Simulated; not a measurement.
# Converging the field response of a SrHfO3 (001), SrO faces film, part 3 of 3

Which settings does the induced dipole of a SrHfO3 (001), SrO faces film need, and which can be cut?

Plane-wave DFT, PBE, built-in PAW (the session's first sound run).

So far, equivalent conductor thickness p/(ε₀AE) (Å): step 2 (run, setting first choice, PBE) 9.29; step 16 (run, box 26.2 Å (run 6), PBE) 9.33; step 17 (single point, box 26.2 Å (run 6), PBE) 9.29; step 18 (run, box 26.2 Å (run 7), PBE) 9.29; step 19 (LDA) 9.23.

### 20. Single point, box 26.2 Å (run 8)

This step: plane-wave DFT, PBE, norm-conserving.

The input, input.yaml:

```yaml
crystal:
  lattice:
    - [4.08, 0.0, 0.0]
    - [0.0, 4.08, 0.0]
    - [0.0, 0.0, 26.16]
  atoms:
    - { symbol: Sr, position: [0.0, 0.0, 0.3440366972] }
    - { symbol: O, position: [0.5, 0.5, 0.3440366972] }
    - { symbol: Hf, position: [0.5, 0.5, 0.4220183486] }
    - { symbol: O, position: [0.0, 0.5, 0.4220183486] }
    - { symbol: O, position: [0.5, 0.0, 0.4220183486] }
    - { symbol: Sr, position: [0.0, 0.0, 0.5] }
    - { symbol: O, position: [0.5, 0.5, 0.5] }
    - { symbol: Hf, position: [0.5, 0.5, 0.5779816514] }
    - { symbol: O, position: [0.0, 0.5, 0.5779816514] }
    - { symbol: O, position: [0.5, 0.0, 0.5779816514] }
    - { symbol: Sr, position: [0.0, 0.0, 0.6559633028] }
    - { symbol: O, position: [0.5, 0.5, 0.6559633028] }
kpoints:
  mp_grid: { grid: [6, 6, 1] }
hamiltonian:
  xc: pbe
  pseudopotentials: { kind: nc }
scf:
  occupations: { method: fixed }
  convergence: { dr2_threshold: 1.0e-10 }
efield:
  axis: 3
  dipole_correction: true
  ramp_position: 0.97
  ramp_width: 0.06
  amplitude: 0.1
output:
  write_potential: true
  write_density: true
  volumetric_format: npy
```

Command:

```sh
$ dft run input.yaml --threads 2 --pin off --max-ram 3072MiB --backend cpu --events-out ev --progress --plain --runs-dir out
```

Numbers of over 12 decimals in the logs are rounded to 6 here.

Log:

```text
[...]
Crystal: 12 atoms, lattice volume = 435.470 Å³
Basis set: ecut = 1240 eV, 43251 PW (Γ)
Bands: 75, of which v1, the nominal top of the filled ones, is band 62 counted from 1 (61 counted from 0)
Symmetry: 8 space group operations
k-points: 10 of 36
[...]
k-point 0: bands = [... 58 lower, 2.0832, 2.0832, 2.2632, 2.2632, 4.3088, 4.7695, 5.4818, 6.3626, ... 9 higher]
  k-point 1: bands = [... 58 lower, 1.7945, 1.9661, 2.1879, 2.2153, 4.5379, 4.9948, 5.7362, 6.7137, ... 9 higher]
  k-point 2: bands = [... 58 lower, 1.8175, 2.0839, 2.1315, 2.2143, 5.1842, 5.6238, 6.4602, 7.0879, ... 9 higher]
  k-point 9: bands = [... 58 lower, 2.2344, 2.2683, 2.2683, 2.3264, 7.0781, 7.0781, 7.3192, 7.3192, ... 9 higher]
[key lines of the parts left out:]
SCF converged after 16 iterations
Free energy (F): -20543.061229 eV
Fermi energy:    2.326442 eV
Dipole field:    D = 0.035493 V/Å  (p = 0.085415 e·Å, saw-weighted, corrected)
```

Elapsed: 2.6 min, on 2 threads of Intel Xeon at 2.10GHz (Emerald Rapids), shared host; peak memory 2.4 GiB; 4.8 min of CPU time.

The dipole corresponds to a conductor 9.285 Å thick, -0.04 % from the first choice, at 3.6 times its CPU time.

### 21. Run, box 26.2 Å (run 8)

This step: plane-wave DFT, PBE, JTH PAW.

Edit input.yaml of step 20 so:

```diff
@@ -22,3 +22,3 @@
   xc: pbe
-  pseudopotentials: { kind: nc }
+  pseudopotentials: { kind: paw, source: jth }
 scf:
```

Log:

```text
[...]
k-point 0: bands = [... 44 lower, 1.3853, 1.3900, 1.5685, 1.5685, 3.6883, 4.1548, 4.8616, 5.7399, ... 8 higher]
  k-point 1: bands = [... 44 lower, 1.1700, 1.2758, 1.4974, 1.5543, 3.9179, 4.3809, 5.1160, 6.0960, ... 8 higher]
  k-point 2: bands = [... 44 lower, 1.1401, 1.3949, 1.5098, 1.5706, 4.5654, 5.0113, 5.8402, 6.4745, ... 8 higher]
  k-point 9: bands = [... 44 lower, 1.6418, 1.6722, 1.6722, 1.7352, 6.4656, 6.4656, 6.7101, 6.7101, ... 8 higher]
[key lines of the parts left out:]
SCF converged after 15 iterations
Free energy (F): -33558.905847 eV
Fermi energy:    1.735185 eV
Dipole field:    D = 0.035300 V/Å  (p = 0.084951 e·Å, saw-weighted, corrected)
```

The job ended after 3.7 min (2 threads; peak memory 2.5 GiB; 4.8 min of CPU time).

The dipole corresponds to a conductor 9.234 Å thick, -0.59 % from the first choice, at 3.6 times its CPU time.

### 22. Comparing the runs

Times are for 2 threads of Intel Xeon at 2.10GHz (Emerald Rapids), shared host. The series side by side:

```csv
no.,setting,equivalent conductor thickness p/(ε₀AE) (Å),time,memory (GiB)
1,first choice,9.289,49 s,0.89
2,cutoff 250 eV,9.328,18 s,0.55
3,cutoff 330 eV,9.285,31 s,0.70
4,cutoff 600 eV,9.286,92 s,1.3
5,mesh 1x1,11.37,12 s,0.46
6,mesh 2x2,9.538,20 s,0.72
7,mesh 3x3,9.311,14 s,0.69
8,mesh 12x12,9.290,1.9 min,1.3
9,vacuum 10 Å,9.216,28 s,0.70
10,vacuum 14 Å,9.282,36 s,0.8
11,vacuum 26 Å,9.285,73 s,1.1
12,field 0.005 V/Å,9.283,41 s,0.89
13,field 0.03 V/Å,9.284,43 s,0.90
14,field 0.3 V/Å,9.342,38 s,0.90
15,SCF threshold 1e-04 eV,9.331,31 s,0.89
16,SCF threshold 1e-06 eV,9.291,34 s,0.89
17,SCF threshold 1e-08 eV,9.290,34 s,0.89
18,"LDA, built-in PAW (420 eV)",9.232,36 s,0.87
19,"PBE, norm-conserving (1240 eV)",9.285,2.6 min,2.4
20,"PBE, JTH PAW (1380 eV)",9.234,3.7 min,2.5
```

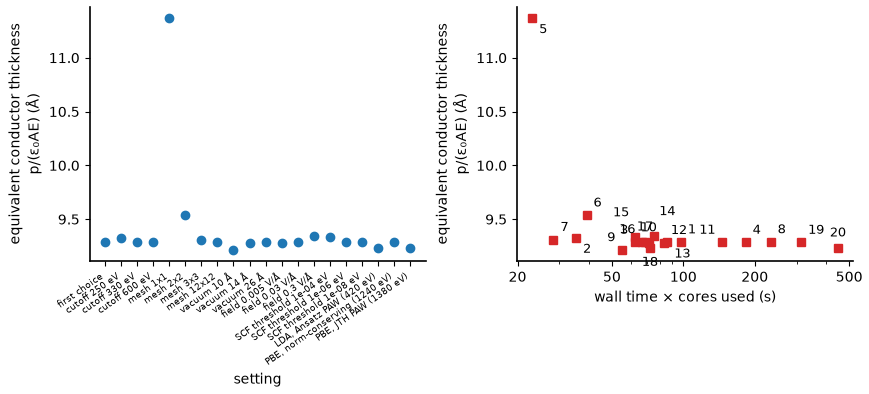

The series as plots; the last panel sets the first result against cost, with the runs numbered as in the table.

### 23. Results

```json
{
 "equivalent conductor thickness, first choice": "9.289 Å",
 "equivalent conductor thickness, cutoff 600 eV": "9.286 Å",
 "equivalent conductor thickness, mesh 1x1": "11.37 Å",
 "equivalent conductor thickness, mesh 2x2": "9.538 Å",
 "equivalent conductor thickness, vacuum 26 Å": "9.285 Å",
 "equivalent conductor thickness, LDA, built-in PAW (420 eV)": "9.232 Å"
}
```

The first choice gives 9.29 Å. Numerical settings off by more than 1 % against it: mesh 1x1 (+22.4 %) and mesh 2x2 (+2.7 %). The cheapest single change that stays within 0.5 % is mesh 3x3, at 28 % of the CPU time. Functionals and files move it by -0.6 % (LDA, built-in PAW (420 eV)), under 0.1 % (PBE, norm-conserving (1240 eV)) and -0.6 % (PBE, JTH PAW (1380 eV)). The film is symmetric and its atoms are held, so the dipole is the electronic response to the field alone. Times of a few seconds on a shared host rank the settings only roughly. In 1 run of the series (vacuum 10 Å) the program warns that electrons reach the sawtooth's ramp, which makes dipole and work function less sure.

[Logs are printed without paths, hosts, clocks, repeated set-up lines and the standing remarks that a program may print on its own settings, such as how far it seeks lower states.]

[Hosts, paths, dates, database ids (printed as entryN), source tags and the programs' standing remarks are cut or masked in the printed files.]

[Maps of the electrostatic potential energy from the program leave out the sawtooth potential of an applied field or a dipole correction, so their vacuum need not be flat; planar profiles and work functions include it.]
